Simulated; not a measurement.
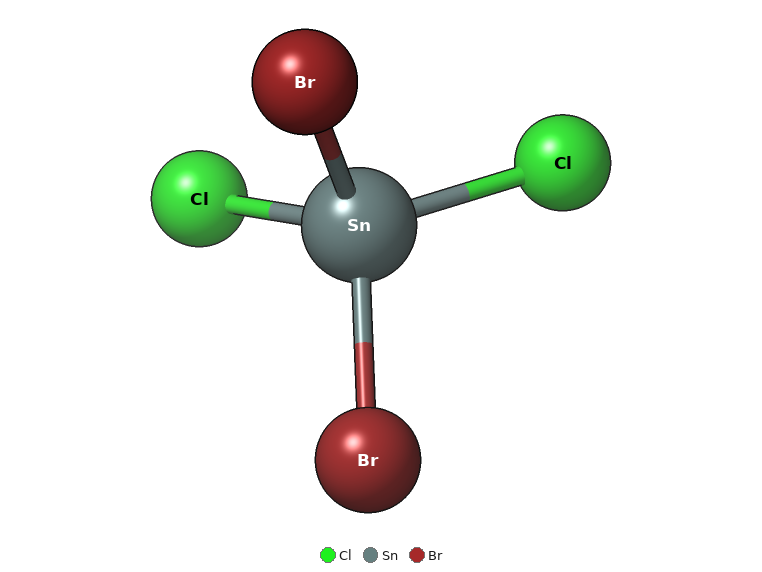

The structure as it stands in the input.

The calculation was set up as follows.

```yaml
crystal:
  periodic: [false, false, false]
  atoms:
    - {symbol: Cl, position_ang: [-0.760184, -0.220761, 2.153365]}
    - {symbol: Sn, position_ang: [0.017057, -0.023938, 0.003989]}
    - {symbol: Cl, position_ang: [1.916835, -1.294647, -0.193018]}
    - {symbol: Br, position_ang: [-1.673883, -0.844917, -1.549421]}
    - {symbol: Br, position_ang: [0.550175, 2.310663, -0.456215]}
basis:
  gaussian: {orbitals: def2-SVP}
hamiltonian: {xc: {name: r2SCAN}}
md: {timestep: 1 fs, n_steps: 30, ensemble: nvt_nose_hoover, temperature: 1000, initial_velocities: maxwell_boltzmann, seed: 113}
```

It was started with:

```sh
dft run in.yaml --threads 4 --pin off --events-out ev --progress --plain --max-ram 11315MiB
```

What the program printed (its end):

```
mean field -170949.72754885 eV, -6282.2866135331 hartree, gradient 7.4e-6 eV, S^2 0.000000; 1 other end points of the search recorded, 0 dependent functions left out
the calculation of the forces begins
reference -170949.72755789 eV, -6282.2866138655 hartree; 63, 63 occupied and 63, 63 virtual orbitals, 1371 factors
md step    30: t =    30.00 fs  T =   856.1 K  F+E_penalty+E_count = -170949.72754885 eV  E_kin = 0.331990 eV  conserved = -170949.40074908 eV  (28 SCF iters)
Total energy: -170949.72755789 eV, -6282.2866138655 hartree
Atom 0 at    -0.608816    -0.329340     2.234766 Å, force    -0.391735     0.048129     0.678355 eV/Å
Atom 1 at    -0.018937    -0.032115     0.047550 Å, force     1.057847     0.450400    -0.450098 eV/Å
Atom 2 at     1.883526    -1.398663    -0.106639 Å, force    -0.076238     0.171670    -0.107766 eV/Å
Atom 3 at    -1.624214    -0.775569    -1.601906 Å, force    -0.541882    -0.263394    -0.350444 eV/Å
Atom 4 at     0.501603     2.347782    -0.542884 Å, force    -0.047992    -0.406804     0.229953 eV/Å
Dipole moment:    -0.170272     0.063177    -0.051659 e Å
```

The run converged.

Time and hardware: the run behind this (5 atoms in its input) took 36 s of wall time on 4 threads of AMD EPYC 9R45. The host was shared, so the time is rough. The program was a development build.
